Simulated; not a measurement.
Ge2Se2O (slab)

```yaml
crystal:
  lattice:
    - [4.23511, 0.00000, 0.00000]
    - [0.00000, 3.96208, 0.00000]
    - [0.00000, 0.00000, 19.70287]
  atoms:
    - { symbol: Ge, position: [0.07062, 0.25000, 0.33049] }
    - { symbol: Ge, position: [0.57062, 0.75000, 0.20765] }
    - { symbol: Se, position: [0.48938, 0.75000, 0.33512] }
    - { symbol: Se, position: [0.98938, 0.25000, 0.20302] }
    - { symbol: O, position: [0.98938, 0.75000, 0.44678] }
```

A point of a scan over the structure, not its minimum; not relaxed (largest force 0.8 eV/Å); PAW files of the earlier set (soft_1); spin-polarised.

Level of theory: DFT PBE+D3(BJ), scalar-relativistic, plane waves, PAW.

In a PAW calculation such maps are meaningful between the atoms, not at the nuclei.

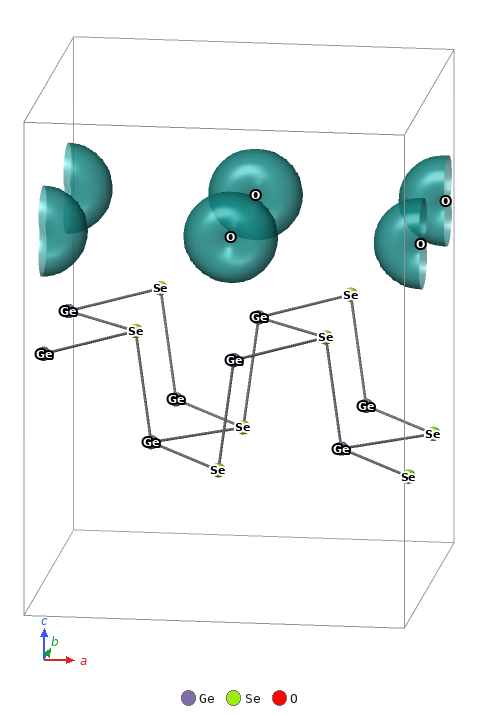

Figure 1. Isosurfaces of the spin density (up minus down) at +0.08 (teal) and −0.08 e/Å³ (pink), seen at an oblique angle. Sticks mark near contacts.

**Describe the spin distribution.**

The spin density sits on O: +1.6 μB in one cell of 5 atoms, with smaller moments on other sites: Se (up to +0.08 μB): a single local moment. The cell of the calculation (5 atoms) carries 1.9 μB of net spin moment. Only one sign reaches the isovalue.

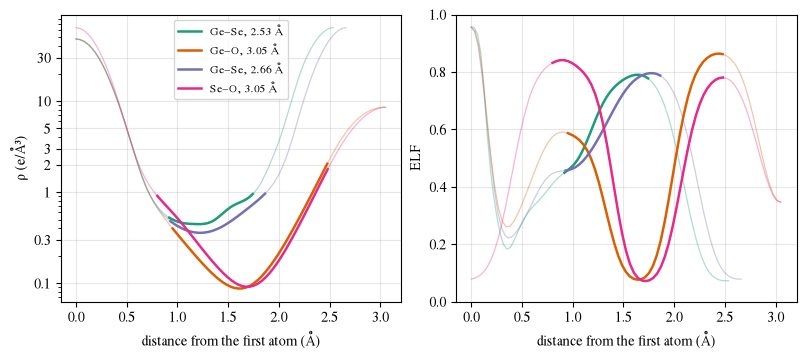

Figure 2. Valence charge density (pseudo) and electron localisation function along straight lines between neighbouring atoms. Thin, pale parts lie inside the atomic spheres.

**Compare the contacts.**

Ge–Se (2.53 Å): ρ at the midpoint is about 0.45 e/Å³; the ELF is about 0.65 at the midpoint.
Ge–O (3.05 Å): ρ at the midpoint is about 0.09 e/Å³; the ELF is about 0.10 at the midpoint: no shared electron pair shows on this line.
Ge–Se (2.66 Å): ρ at the midpoint is about 0.37 e/Å³; the ELF is about 0.60 at the midpoint.
Se–O (3.05 Å): the density is about 0.11 e/Å³ at the midpoint, with its minimum of 0.09 e/Å³ about 1.7 Å from Se; the ELF is about 0.15 at the midpoint and 0.05 at its lowest between the atoms.

**Metal or insulator at this level of theory?**

It is metallic or semimetallic at this level of theory: no gap opens.

Cost: a run of the PBE+D3(BJ) single point behind this (5 atoms in its input) took 71 s of wall time on 2 threads of Intel Xeon 6975P-C (Granite Rapids), with a peak memory of 1.1 GiB. Launch command: `dft run input.yaml --threads 2 --pin off --max-ram 6144MiB --backend cpu --events-out ev --progress --plain --runs-dir out`. The host was shared, and the program was a development build.
